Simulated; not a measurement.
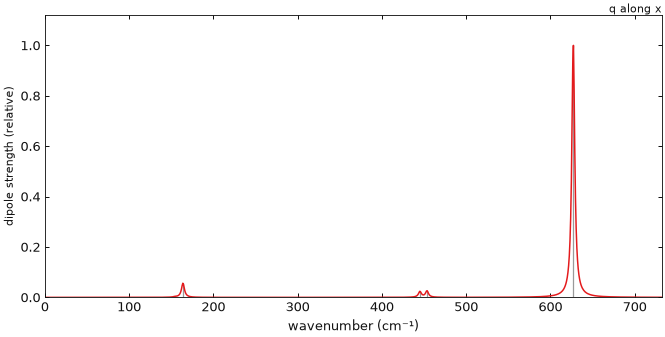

The plot gives the computed polar optical modes, transverse and longitudinal, approaching the zone centre along x for BaTiO₃, space group Pm-3m (No. 221) (cell built by us, not taken from a database). Lines are broadened by Lorentzians of 4.2 cm⁻¹ full width; the spectrum is scaled to its strongest line. Modes with imaginary frequency are left out of the spectrum.

The given structure:
```yaml
crystal:
  lattice:
    - [4.02000, 0.00000, 0.00000]
    - [0.00000, 4.02000, 0.00000]
    - [0.00000, 0.00000, 4.02000]
  atoms:
    - { symbol: Ba, position: [0.00000, 0.00000, 0.00000] }
    - { symbol: Ti, position: [0.50000, 0.50000, 0.50000] }
    - { symbol: O, position: [0.50000, 0.50000, 0.00000] }
    - { symbol: O, position: [0.50000, 0.00000, 0.50000] }
    - { symbol: O, position: [0.00000, 0.50000, 0.50000] }
```

Method: optical phonons of an insulator on the approach to the zone centre along x, y and z with the field of polar modes, imaginary frequencies are negative, field response on a mesh refined by the program; plane waves with PAW datasets. Level: PBE, no spin polarisation.

```csv
setting,value
wave cutoff,420 eV
k mesh,8×8×8
occupations,fixed
pressure,-0.1 GPa
```

### Which of the stronger lines are transverse and which longitudinal?

The transverse (TO, twofold) lines lie at 163.9 and the longitudinal (LO) ones at 627.1 cm⁻¹, the same along x, y and z by the cubic symmetry.

Time and hardware: the PBE phonon run behind this took 1.8 min of wall time on 2 threads of virtual AMD Turin (Zen 5), with a peak memory of 1.5 GiB. Launch command: `dft run input.yaml --threads 2 --pin off --max-ram 6144MiB --backend cpu --events-out ev --progress --plain --runs-dir out`. The host was shared, and the program was a development build.
